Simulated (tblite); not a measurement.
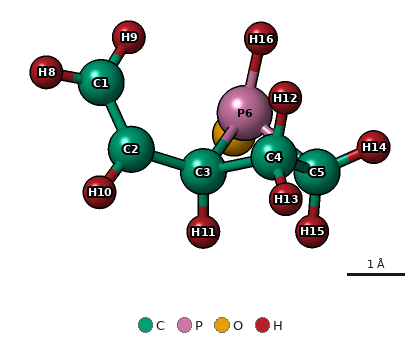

*The starting structure (ball-and-stick view, seen at a tilt; atoms are numbered from 1 in the order of the input).*

Bond lengths as drawn: C–C 1.30 to 1.54 Å, C–H 1.10 to 1.12 Å, C–P 1.78 to 1.82 Å, H–P 1.38 Å and O–P 1.50 Å.

**Geometry relaxation, with input and output: C5H9OP**

The run: geometry relaxation of C5H9OP. Method and program: GFN2-xTB geometry optimisation, gas phase (tblite 0.8.0).

### Log
```
step      E/eV     max force
  0    -593.99635    5.216
  1    -594.39725    4.477
  2    -594.67891    1.482
  3    -594.85435    1.083
  4    -594.97522    1.311
  5    -595.04919    0.842
  6    -595.08955    0.462
  7    -595.11128    0.421
  8    -595.13124    0.370
  9    -595.14438    0.243
 10    -595.15315    0.251
 11    -595.16182    0.252
 12    -595.17270    0.278
 13    -595.18524    0.338
 14    -595.19702    0.289
 15    -595.20632    0.212
 16    -595.21443    0.222
 17    -595.22318    0.305
 18    -595.23303    0.264
 19    -595.24216    0.203
 20    -595.24842    0.185
 21    -595.25298    0.188
 22    -595.25824    0.226
 23    -595.26410    0.263
 24    -595.26911    0.184
 25    -595.27283    0.156
 26    -595.27624    0.139
 27    -595.28069    0.253
 28    -595.28613    0.278
 29    -595.29083    0.179
 30    -595.29379    0.103
 31    -595.29606    0.110
 32    -595.29840    0.156
 33    -595.30048    0.145
 34    -595.30201    0.087
 35    -595.30298    0.091
 36    -595.30365    0.067
 37    -595.30420    0.064
 38    -595.30472    0.054
 39    -595.30506    0.074
 40    -595.30555    0.077
 41    -595.30593    0.055
 42    -595.30626    0.054
 43    -595.30662    0.056
 44    -595.30715    0.086
 45    -595.30787    0.098
 46    -595.30866    0.079
 47    -595.30944    0.076
 48    -595.31034    0.083
 49    -595.31151    0.109
 50    -595.31284    0.105
 51    -595.31425    0.080
 52    -595.31577    0.093
 53    -595.31757    0.110
 54    -595.31979    0.127
 55    -595.32190    0.106
 56    -595.32343    0.112
 57    -595.32402    0.151
 58    -595.32500    0.148
 59    -595.32595    0.079
 60    -595.32697    0.068
 61    -595.32775    0.066
 62    -595.32871    0.087
 63    -595.33001    0.083
 64    -595.33151    0.073
 65    -595.33259    0.088
 66    -595.33329    0.149
 67    -595.33418    0.095
 68    -595.33542    0.052
 69    -595.33657    0.070
 70    -595.33713    0.061
 71    -595.33769    0.066
 72    -595.33802    0.057
 73    -595.33836    0.045
 74    -595.33858    0.043
 75    -595.33873    0.034
 76    -595.33882    0.027
 77    -595.33889    0.029
 78    -595.33895    0.022
 79    -595.33897    0.008
```

### Trajectory as extended XYZ (Å, eV, eV/Å), 7 of the 80 frames kept, from step=0 to step=79
```
16
Properties=species:S:1:pos:R:3:forces:R:3 step=0 energy=-593.99635
C     2.1567    0.4456   -0.8707    0.9370   0.6350  -0.8790
C     1.6289   -0.4189   -0.0500    0.9780  -1.3680   0.8890
C     0.2631   -0.3248    0.4787    2.8650  -1.1650  -1.1550
C    -0.8339   -0.9793   -0.3494   -1.0940  -1.2000   1.4070
C    -1.8035   -0.1850    0.5445   -2.1680   0.2170  -1.7940
P    -0.6441    1.1965    0.2861   -1.5980   2.2350   4.4340
O    -0.6966    2.1393    1.4499    0.6720  -0.1210  -1.7110
H     3.1967    0.2834   -1.1903   -0.7220   0.4590  -0.0860
H     1.5958    1.3151   -1.2409    0.4090  -0.3770   0.2120
H     2.2652   -1.2694    0.2855   -0.6300   0.5350  -0.1670
H     0.1883   -0.6800    1.5393    0.2110   0.5150  -0.8050
H    -0.9622   -0.6102   -1.3804    0.5270  -0.4990   0.3860
H    -0.9249   -2.0727   -0.2259    0.1390   0.3920  -0.5310
H    -2.7884   -0.0217    0.0911   -0.3000  -0.4660   0.5900
H    -1.7906   -0.5307    1.5932   -0.4640   0.4100  -0.6750
H    -0.8580    1.7217   -0.9719    0.2380  -0.2020  -0.1160
16
Properties=species:S:1:pos:R:3:forces:R:3 step=13 energy=-595.18524
C     2.2359    0.4541   -0.9243   -0.0150   0.0560   0.0310
C     1.6976   -0.4276   -0.1061   -0.1250  -0.1600   0.0380
C     0.3188   -0.3274    0.4390    0.0730   0.2710   0.0770
C    -0.8798   -0.9957   -0.2615   -0.0830  -0.1490   0.1080
C    -1.9480   -0.1756    0.4738   -0.0250   0.2530  -0.0520
P    -0.7164    1.2184    0.4720    0.0120   0.0370  -0.0710
O    -0.6114    2.2744    1.4789   -0.0430  -0.1060  -0.0100
H     3.2478    0.3844   -1.2840   -0.0210  -0.0630  -0.0100
H     1.6699    1.3146   -1.2404   -0.0170   0.1020  -0.0300
H     2.2472   -1.2944    0.2463    0.0650   0.0610  -0.1290
H     0.3296   -0.6619    1.4875   -0.0110   0.0070  -0.0370
H    -0.8671   -0.7467   -1.3224   -0.0250  -0.0100  -0.0200
H    -0.9637   -2.0660   -0.1534    0.0420  -0.3270   0.0740
H    -2.9398   -0.1038    0.0324    0.1160   0.0980  -0.1590
H    -2.0677   -0.5160    1.5071    0.0570   0.0050  -0.0520
H    -0.7606    1.6782   -0.8564    0.0000  -0.0770   0.2410
16
Properties=species:S:1:pos:R:3:forces:R:3 step=26 energy=-595.27624
C     2.2028    0.5070   -0.9565    0.0420  -0.0100   0.0650
C     1.6766   -0.4092   -0.1659   -0.0690  -0.0200  -0.0260
C     0.3404   -0.3207    0.4780   -0.0670  -0.1150  -0.0390
C    -0.8656   -1.0641   -0.1656    0.0010  -0.0170   0.0180
C    -1.9593   -0.1369    0.4102   -0.0250  -0.1180  -0.0660
P    -0.7026    1.2042    0.5185    0.0560   0.0220   0.0060
O    -0.6478    2.1934    1.5935    0.0030   0.0240  -0.0090
H     3.1901    0.3711   -1.3622    0.0140   0.0600  -0.1010
H     1.7017    1.4308   -1.2039   -0.0430  -0.0540   0.0830
H     2.2377   -1.3115    0.0533   -0.0650   0.0070   0.0000
H     0.4153   -0.6458    1.5264    0.0080   0.0340  -0.0280
H    -0.8261   -0.9820   -1.2547    0.0250   0.0670   0.1050
H    -0.9486   -2.1223    0.0866   -0.0220   0.1030   0.0870
H    -2.8431    0.0159   -0.2042    0.0090  -0.0470  -0.0590
H    -2.2835   -0.4383    1.4093    0.0960  -0.0190  -0.0290
H    -0.6956    1.7174   -0.7742    0.0380   0.0830  -0.0070
16
Properties=species:S:1:pos:R:3:forces:R:3 step=40 energy=-595.30555
C     2.1714    0.5305   -0.9524   -0.0040   0.0020   0.0020
C     1.6524   -0.4305   -0.2131    0.0170   0.0100  -0.0320
C     0.3536   -0.3255    0.4993    0.0200   0.0240   0.0060
C    -0.8467   -1.1044   -0.0962    0.0140   0.0080   0.0150
C    -1.9501   -0.1225    0.3350   -0.0040   0.0320   0.0140
P    -0.6807    1.2121    0.5213   -0.0460  -0.0550  -0.0290
O    -0.6680    2.1392    1.6525    0.0090   0.0000  -0.0280
H     3.1128    0.4179   -1.4630   -0.0110   0.0080   0.0140
H     1.6708    1.4804   -1.0648    0.0230   0.0080   0.0290
H     2.1653   -1.3782   -0.0993   -0.0180  -0.0100  -0.0140
H     0.4811   -0.6045    1.5540   -0.0110  -0.0130   0.0010
H    -0.7655   -1.1464   -1.1818    0.0100   0.0210  -0.0030
H    -0.9634   -2.1172    0.2834    0.0020  -0.0300   0.0130
H    -2.7659    0.0083   -0.3714   -0.0120   0.0090   0.0120
H    -2.3626   -0.3741    1.3138    0.0110   0.0140  -0.0060
H    -0.6122    1.8236   -0.7286    0.0030  -0.0290   0.0060
16
Properties=species:S:1:pos:R:3:forces:R:3 step=53 energy=-595.31757
C     2.1878    0.5590   -0.8853   -0.0060   0.0150  -0.0540
C     1.6308   -0.4451   -0.2372    0.0220   0.0180   0.0470
C     0.3495   -0.3291    0.5075    0.0200  -0.0470  -0.0490
C    -0.8508   -1.1062   -0.0890    0.0010  -0.0270  -0.0130
C    -1.9519   -0.1276    0.3600    0.0010  -0.0940  -0.0070
P    -0.6846    1.2085    0.4719    0.1090   0.0100   0.0100
O    -0.6639    2.2052    1.5429   -0.0150  -0.0160  -0.0830
H     3.1022    0.4531   -1.4432    0.0300  -0.0070   0.0370
H     1.7369    1.5414   -0.8841    0.0160  -0.0200   0.0430
H     2.0853   -1.4310   -0.2281   -0.0410   0.0670  -0.0230
H     0.4880   -0.6036    1.5632   -0.0260   0.0160  -0.0590
H    -0.7688   -1.1093   -1.1776   -0.0230  -0.0340   0.0530
H    -0.9598   -2.1339    0.2588   -0.0180   0.0770   0.0090
H    -2.8012   -0.0304   -0.3117   -0.0040   0.0290   0.0290
H    -2.3075   -0.3574    1.3656   -0.0360  -0.0050   0.0060
H    -0.5997    1.7153   -0.8250   -0.0290   0.0190   0.0550
16
Properties=species:S:1:pos:R:3:forces:R:3 step=66 energy=-595.33329
C     2.2232    0.6163   -0.7997    0.0670   0.0020  -0.0330
C     1.5914   -0.4412   -0.3330   -0.0040  -0.0130   0.0930
C     0.3532   -0.3472    0.4817   -0.0310   0.0260  -0.0230
C    -0.8655   -1.1514   -0.0291   -0.0320  -0.0060  -0.0050
C    -1.9527   -0.1324    0.3599   -0.0140   0.0230   0.0020
P    -0.6688    1.1976    0.4150   -0.0590  -0.0420  -0.0360
O    -0.6440    2.2505    1.4292    0.0150  -0.0140   0.0360
H     3.1110    0.5512   -1.4030    0.0450  -0.0480   0.0040
H     1.8689    1.6085   -0.5750   -0.0760   0.1250   0.0260
H     1.9389   -1.4445   -0.5318    0.0490  -0.0840  -0.0470
H     0.5414   -0.5935    1.5348    0.0530   0.0340  -0.0300
H    -0.8062   -1.2692   -1.1095   -0.0260   0.0340  -0.0530
H    -0.9810   -2.1371    0.4156   -0.0150  -0.0260   0.0510
H    -2.7877   -0.0348   -0.3306    0.0080  -0.0250   0.0200
H    -2.3396   -0.3159    1.3639    0.0040   0.0220  -0.0040
H    -0.5900    1.6520   -0.8997    0.0190  -0.0080  -0.0010
16
Properties=species:S:1:pos:R:3:forces:R:3 step=79 energy=-595.33897
C     2.2448    0.6224   -0.7767    0.0000   0.0020   0.0030
C     1.5975   -0.4432   -0.3466    0.0060   0.0050  -0.0010
C     0.3457   -0.3492    0.4482    0.0010  -0.0020   0.0010
C    -0.8825   -1.1560   -0.0364    0.0010  -0.0040  -0.0030
C    -1.9599   -0.1347    0.3747    0.0020   0.0010  -0.0010
P    -0.6758    1.1937    0.3894    0.0010   0.0030   0.0040
O    -0.6275    2.2424    1.4077   -0.0010  -0.0010  -0.0080
H     3.1576    0.5588   -1.3431    0.0020   0.0000  -0.0030
H     1.8752    1.6138   -0.5531    0.0000   0.0000  -0.0020
H     1.9539   -1.4448   -0.5535   -0.0040   0.0000   0.0010
H     0.5455   -0.5761    1.5036   -0.0030  -0.0030   0.0050
H    -0.8507   -1.2685   -1.1196   -0.0060  -0.0010  -0.0020
H    -0.9903   -2.1405    0.4155   -0.0010  -0.0050   0.0010
H    -2.8176   -0.0518   -0.2882   -0.0010  -0.0010   0.0020
H    -2.3120   -0.3025    1.3942    0.0010   0.0030  -0.0020
H    -0.6114    1.6453   -0.9274    0.0010   0.0030   0.0040
```

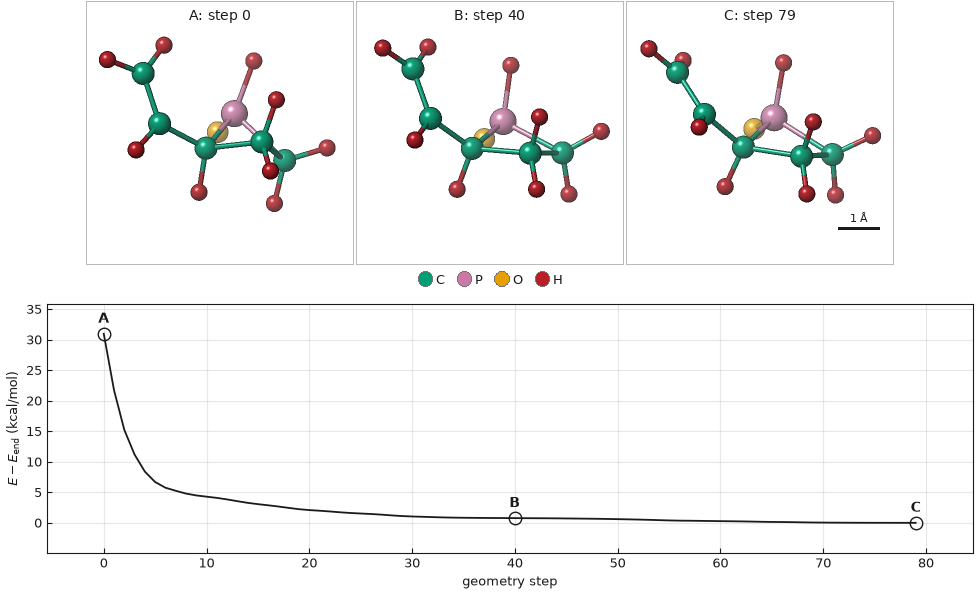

*Frames of the relaxation (ball-and-stick view, seen at a tilt) above the curves, on which the letters mark them (steps are counted from 0).*

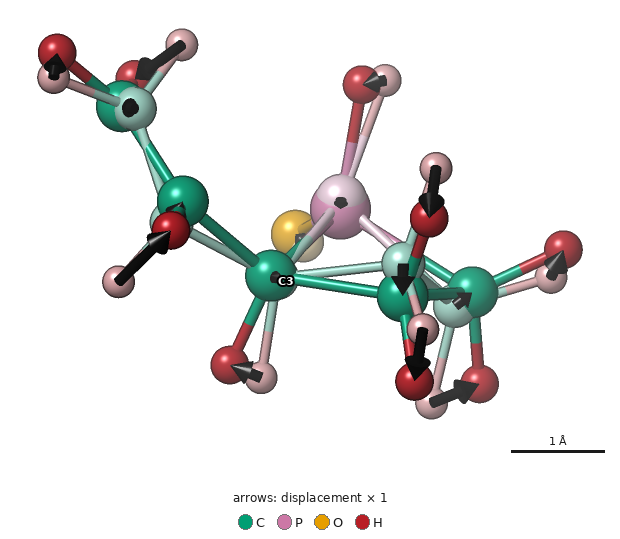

*Start (faint) and end (solid) with the displacements as black arrows, at true length (ball-and-stick view, seen at a tilt). The two geometries are laid on each other by the best rigid fit.*

The energy falls by 31.0 kcal/mol in 79 geometry steps. Largest force component: 4.4 eV/Å at the start, 0.008 eV/Å at the end. H10 moves most after the best rigid fit: 0.93 Å. By element the largest moves are H 0.93 Å, C 0.35 Å, O 0.13 Å, P 0.12 Å. Distances before and after: C3–P6 1.782 → 1.851 Å, P6–O7 1.499 → 1.463 Å, C2–H10 1.114 → 1.083 Å, C5–P6 1.822 → 1.848 Å. Among the angles that change: C3–P6–H16 120.2° → 105.9°, C5–P6–O7 110.2° → 123.0°, C3–C4–C5 85.2° → 97.2°. (Atoms are counted from 1 in the order of the input.)

The run was set up as follows.

### Input
```
{"job": {"kind": "relax", "xc": "GFN2-xTB", "basis": "xTB"}, "charge": 0, "multiplicity": 1}
C      2.156700     0.445600    -0.870700
C      1.628900    -0.418900    -0.050000
C      0.263100    -0.324800     0.478700
C     -0.833900    -0.979300    -0.349400
C     -1.803500    -0.185000     0.544500
P     -0.644100     1.196500     0.286100
O     -0.696600     2.139300     1.449900
H      3.196700     0.283400    -1.190300
H      1.595800     1.315100    -1.240900
H      2.265200    -1.269400     0.285500
H      0.188300    -0.680000     1.539300
H     -0.962200    -0.610200    -1.380400
H     -0.924900    -2.072700    -0.225900
H     -2.788400    -0.021700     0.091100
H     -1.790600    -0.530700     1.593200
H     -0.858000     1.721700    -0.971900
```

The first line tells a small driver script what to run in tblite; the rest is the geometry in Å.

Launch command:
```bash
OMP_NUM_THREADS=1 python <driver script> task.json out
```

### Key numbers

| quantity | value |
| --- | --- |
| outcome | converged |
| total energy | −595.3390 eV |
| hardware | 1 CPU thread, shared host |
| peak memory | 0.18 GiB |

Run time: the GFN2-xTB geometry optimisation behind this (16 atoms in its input) took 0.49 s on one thread of Arm Neoverse V1. The machine was shared with other jobs.
